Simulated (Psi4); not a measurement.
**Single-point calculation of C2H7AlO2**

- system: C2H7AlO2, SMILES C[O][Al]([CH3])[OH]
- method: TPSSh/aug-cc-pVDZ, RKS (Psi4 1.11)

The geometry comes from this level: PBE0-D4/def2-TZVP.

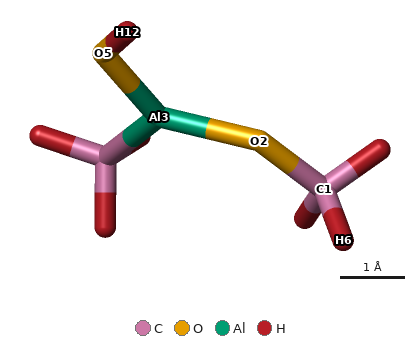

Fig. 1: The structure as given in the input (stick view, seen at a tilt; atoms are numbered from 1 in the order of the input). Sticks mark near contacts.

Input file (run.py)
```python
import psi4

psi4.set_memory(1600000000)
psi4.set_num_threads(1)
psi4.set_output_file('psi4.out', False)

m = psi4.geometry("""
0 1
C     -1.404700    -0.274300     1.507100
O     -0.217900     0.396400     1.210800
Al     0.797400     0.468400    -0.138700
C      0.451400    -0.514700    -1.773000
O      2.171000     1.453800    -0.023400
H     -2.196100     0.442900     1.751600
H     -1.761400    -0.896000     0.674900
H     -1.266100    -0.926900     2.376200
H     -0.519800    -0.248600    -2.200500
H      1.216700    -0.314600    -2.525900
H      0.432100    -1.593500    -1.591900
H      2.374200     1.952100     0.766700
symmetry c1
""")

psi4.set_options({
    'basis': 'aug-cc-pVDZ',
    'scf_type': 'df',
    'guess': 'sapgau',
})

result, w = psi4.energy('tpssh', molecule=m, return_wfn=True)
print(f'total energy {result:.8f} hartree = {result * 27.211386:.5f} eV')
```

Machine: 1 thread of Intel Xeon @ 3.00GHz (Skylake/Cascade Lake), 64 GiB of memory available, shared host.

Launch command:
```bash
python run.py
```

Output
```
Psi4 1.11 release

   => Loading Basis Set <=

    Name: AUG-CC-PVDZ
    Role: ORBITAL
    Keyword: BASIS

         ---------------------------------------------------------
                                   SCF
                              RKS Reference
                        1 Threads,   1525 MiB Core
         ---------------------------------------------------------

  ==> Geometry <==

    Molecular point group: c1
    Full point group: C1

    Geometry (in Angstrom), charge = 0, multiplicity = 1:

       Center              X                  Y                   Z               Mass
    ------------   -----------------  -----------------  -----------------  -----------------
         C           -1.844364335994    -0.620498816185     1.381531340914    12.000000000000
         O           -0.657564335994     0.050201183815     1.085231340914    15.994914619570
         AL           0.357735664006     0.122201183815    -0.264268659086    26.981538530000
         C            0.011735664006    -0.860898816185    -1.898568659086    12.000000000000
         O            1.731335664006     1.107601183815    -0.148968659086    15.994914619570
         H           -2.635764335994     0.096701183815     1.626031340914     1.007825032230
         H           -2.201064335994    -1.242198816185     0.549331340914     1.007825032230
         H           -1.705764335994    -1.273098816185     2.250631340914     1.007825032230
         H           -0.959464335994    -0.594798816185    -2.326068659086     1.007825032230
         H            0.777035664006    -0.660798816185    -2.651468659086     1.007825032230
         H           -0.007564335994    -1.939698816185    -1.717468659086     1.007825032230
         H            1.934535664006     1.605901183815     0.641131340914     1.007825032230

  Running in c1 symmetry.

  Rotational constants: A =      0.17922  B =      0.09185  C =      0.06213 [cm^-1]
  Rotational constants: A =   5372.76097  B =   2753.66750  C =   1862.61730 [MHz]
  Nuclear repulsion =  223.796542925983346

  Charge       = 0
  Multiplicity = 1
  Electrons    = 48
  Nalpha       = 24
  Nbeta        = 24

  ==> Algorithm <==

  SCF Algorithm Type is DF.
  DIIS enabled.
  MOM disabled.
  Fractional occupation disabled.
  Guess Type is SAPGAU.
  Energy threshold   = 1.00e-06
  Density threshold  = 1.00e-06
  Integral threshold = 1.00e-12

  ==> Primary Basis <==

  Basis Set: AUG-CC-PVDZ
    Blend: AUG-CC-PVDZ
    Number of shells: 82
    Number of basis functions: 182
    Number of Cartesian functions: 192
    Spherical Harmonics?: true
    Max angular momentum: 2

  ==> DFT Potential <==

   => LibXC <=

    Version 7.1.2

   => Composite Functional: TPSSH <=

    TPSSh Hyb-GGA Exchange-Correlation Functional

    Deriv               =              1
    GGA                 =           TRUE
    Meta                =           TRUE

    Exchange Hybrid     =           TRUE
    MP2 Hybrid          =          FALSE

   => Exchange Functionals <=

    0.9000   Tao, Perdew, Staroverov & Scuseria

   => Exact (HF) Exchange <=

    0.1000               HF

   => Correlation Functionals <=

    1.0000   Tao, Perdew, Staroverov & Scuseria

   => LibXC Density Thresholds  <==

    XC_HYB_MGGA_XC_TPSSH:  1.00E-15

   => Molecular Quadrature <=

    Radial Scheme          =       TREUTLER
    Pruning Scheme         =           NONE
    Nuclear Scheme         =       TREUTLER

    Blocking Scheme        =         OCTREE
    BS radius alpha        =              1
    Pruning alpha          =              1
    Radial Points          =             75
    Spherical Points       =            302
    Total Points           =         259702
    Total Blocks           =           2004
    Max Points             =            256
    Max Functions          =            182
    Weights Tolerance      =       1.00E-15

   => Loading Basis Set <=

    Name: (AUG-CC-PVDZ AUX)
    Role: JKFIT
    Keyword: DF_BASIS_SCF

   => Loading Basis Set <=

    Name: SAP_HELFEM_LARGE
    Role: ORBITAL
    Keyword: SAPGAU_BASIS

  ==> Integral Setup <==

  DFHelper Memory: AOs need 0.179 GiB; user supplied 0.179 GiB.
  SCF_SUBTYPE=INCORE selected. In-core MEM_DF algorithm will be used.
  Using in-core AOs.

  ==> MemDFJK: Density-Fitted J/K Matrices <==

    J tasked:                   Yes
    K tasked:                   Yes
    wK tasked:                   No
    Memory [MiB]:               183
    Algorithm:                 Core
    Schwarz Cutoff:           1E-12
    Mask sparsity (%):       0.8634
    Fitting Condition:        1E-10

   => Auxiliary Basis Set <=

  Basis Set: (AUG-CC-PVDZ AUX)
    Blend: AUG-CC-PVDZ-JKFIT
    Number of shells: 236
    Number of basis functions: 696
    Number of Cartesian functions: 799
    Spherical Harmonics?: true
    Max angular momentum: 3

  Cached 25.0% of DFT collocation blocks in 0.712 [GiB].

  Minimum eigenvalue in the overlap matrix is 1.4296822276E-04.
  Reciprocal condition number of the overlap matrix is 1.2210767301E-05.
    Using symmetric orthogonalization.

  ==> Pre-Iterations <==

   -------------------------------------------------------
    Irrep   Nso     Nmo     Nalpha   Nbeta   Ndocc  Nsocc
   -------------------------------------------------------
     A        182     182      24      24      24       0
   -------------------------------------------------------
    Total     182     182      24      24      24       0
   -------------------------------------------------------

  ==> Iterations <==

                           Total Energy        Delta E     RMS |[F,P]|

   @DF-RKS iter   1:  -472.29248492532412   -4.72292e+02   8.45203e-03 ADIIS/DIIS
   @DF-RKS iter   2:  -464.09611653927220    8.19637e+00   1.84186e-02 ADIIS/DIIS
   @DF-RKS iter   3:  -473.12380092802971   -9.02768e+00   4.42256e-03 ADIIS/DIIS
   @DF-RKS iter   4:  -473.38331232218314   -2.59511e-01   2.24999e-03 ADIIS/DIIS
   @DF-RKS iter   5:  -473.44719920992020   -6.38869e-02   6.58245e-04 ADIIS/DIIS
   @DF-RKS iter   6:  -473.45212841432891   -4.92920e-03   2.54428e-04 ADIIS/DIIS
   @DF-RKS iter   7:  -473.45305661261676   -9.28198e-04   4.37493e-05 DIIS
   @DF-RKS iter   8:  -473.45308708382123   -3.04712e-05   8.80154e-06 DIIS
   @DF-RKS iter   9:  -473.45308823827213   -1.15445e-06   3.02814e-06 DIIS
   @DF-RKS iter  10:  -473.45308838577790   -1.47506e-07   6.89685e-07 DIIS
  Energy and wave function converged.

  ==> Post-Iterations <==

   Electrons on quadrature grid:
      Ntotal   =   47.9999733390 ; deviation = -2.666e-05

    Orbital Energies [Eh]
    ---------------------

    Doubly Occupied:

       1A    -55.922522     2A    -19.053629     3A    -19.051299
       4A    -10.166417     5A    -10.100814     6A     -4.078797
       7A     -2.626439     8A     -2.621429     9A     -2.619292
      10A     -0.969809    11A     -0.949445    12A     -0.665424
      13A     -0.652378    14A     -0.478549    15A     -0.452003
      16A     -0.422679    17A     -0.419550    18A     -0.380311
      19A     -0.378185    20A     -0.317579    21A     -0.306966
      22A     -0.301037    23A     -0.263452    24A     -0.262846

    Virtual:

      25A     -0.028129    26A     -0.004235    27A     -0.001470
      28A      0.007410    29A      0.025674    30A      0.029743
      31A      0.033775    32A      0.041832    33A      0.042211
      34A      0.045757    35A      0.051408    36A      0.059131
      37A      0.070964    38A      0.076987    39A      0.096243
      40A      0.098265    41A      0.104442    42A      0.114827
      43A      0.119943    44A      0.120390    45A      0.127697
      46A      0.134089    47A      0.136294    48A      0.146817
      49A      0.148919    50A      0.160459    51A      0.172559
      52A      0.180016    53A      0.188944    54A      0.193286
      55A      0.199263    56A      0.203882    57A      0.211330
      58A      0.234638    59A      0.238316    60A      0.256348
      61A      0.272598    62A      0.279076    63A      0.283829
      64A      0.289137    65A      0.291792    66A      0.310276
      67A      0.311758    68A      0.320679    69A      0.332936
      70A      0.338521    71A      0.346596    72A      0.362553
      73A      0.372496    74A      0.381878    75A      0.393689
      76A      0.401544    77A      0.406498    78A      0.408856
      79A      0.420059    80A      0.426852    81A      0.437614
      82A      0.440150    83A      0.458344    84A      0.469209
      85A      0.476397    86A      0.489500    87A      0.492264
      88A      0.502356    89A      0.513270    90A      0.521457
      91A      0.537475    92A      0.543799    93A      0.561569
      94A      0.569528    95A      0.586122    96A      0.602356
      97A      0.613876    98A      0.614592    99A      0.626317
     100A      0.648975   101A      0.675149   102A      0.683877
     103A      0.707592   104A      0.716833   105A      0.737679
     106A      0.768042   107A      0.789182   108A      0.799544
     109A      0.811480   110A      0.833345   111A      0.868887
     112A      0.909475   113A      0.922224   114A      0.930283
     115A      0.941687   116A      0.955283   117A      0.962993
     118A      1.010983   119A      1.019498   120A      1.067043
     121A      1.077151   122A      1.117341   123A      1.153300
     124A      1.161553   125A      1.165909   126A      1.192586
     127A      1.254408   128A      1.297846   129A      1.342772
     130A      1.392912   131A      1.422609   132A      1.435094
     133A      1.532584   134A      1.549630   135A      1.558691
     136A      1.581760   137A      1.585244   138A      1.642403
     139A      1.655287   140A      1.658973   141A      1.688704
     142A      1.761695   143A      1.790096   144A      1.805811
     145A      1.876258   146A      1.884087   147A      1.907749
     148A      1.927611   149A      1.934378   150A      1.970396
     151A      1.975359   152A      1.983772   153A      2.020765
     154A      2.023019   155A      2.094279   156A      2.148604
     157A      2.194431   158A      2.214449   159A      2.246668
     160A      2.284587   161A      2.368815   162A      2.376085
     163A      2.406478   164A      2.501796   165A      2.537906
     166A      2.554038   167A      2.631011   168A      2.651405
     169A      2.675871   170A      2.704953   171A      2.785708
     172A      2.954799   173A      3.330858   174A      3.360495
     175A      3.370219   176A      3.408020   177A      3.437229
     178A      3.455388   179A      3.549269   180A      3.573928
     181A      3.746963   182A      3.936599

    Final Occupation by Irrep:
              A
    DOCC [    24 ]
    NA   [    24 ]
    NB   [    24 ]

  @DF-RKS Final Energy:  -473.45308838577790

   => Energetics <=

    Nuclear Repulsion Energy =            223.7965429259833456
    One-Electron Energy =               -1097.0040227284428056
    Two-Electron Energy =                 444.4701516382746149
    DFT Exchange-Correlation Energy =     -44.7157602215930439
    Empirical Dispersion Energy =           0.0000000000000000
    VV10 Nonlocal Energy =                  0.0000000000000000
    Total Energy =                       -473.4530883857779031

Computation Completed

Properties will be evaluated at   0.000000,   0.000000,   0.000000 [a0]

Properties computed using the SCF density matrix

 Multipole Moments:

 ------------------------------------------------------------------------------------
     Multipole            Electronic (a.u.)      Nuclear  (a.u.)        Total (a.u.)
 ------------------------------------------------------------------------------------

 L = 1.  Multiply by 2.5417464519 to convert [e a0] to [Debye]
 Dipole X            :          4.4215419           -4.8246373           -0.4030954
 Dipole Y            :          3.6398486           -3.8651384           -0.2252898
 Dipole Z            :          1.3845903           -1.2765018            0.1080885
 Magnitude           :                                                    0.4742621

 ------------------------------------------------------------------------------------

	total time  =         72 seconds =       1.20 minutes
```

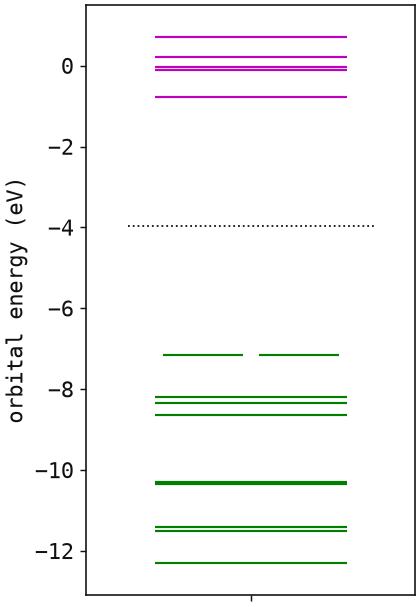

Fig. 2: Orbital energies near the frontier; the dotted line parts filled from empty levels, and levels within 0.02 eV of each other stand side by side. Highest filled −7.15 eV, lowest empty −0.77 eV, 6.38 eV apart.

Key numbers

```tsv
quantity	value
outcome	converged
total energy	−473.453088 hartree
basis functions	182
HOMO	−7.15 eV
LUMO	−0.77 eV
dipole moment	1.21 D
wall time	74 s
peak memory	1.2 GiB
```
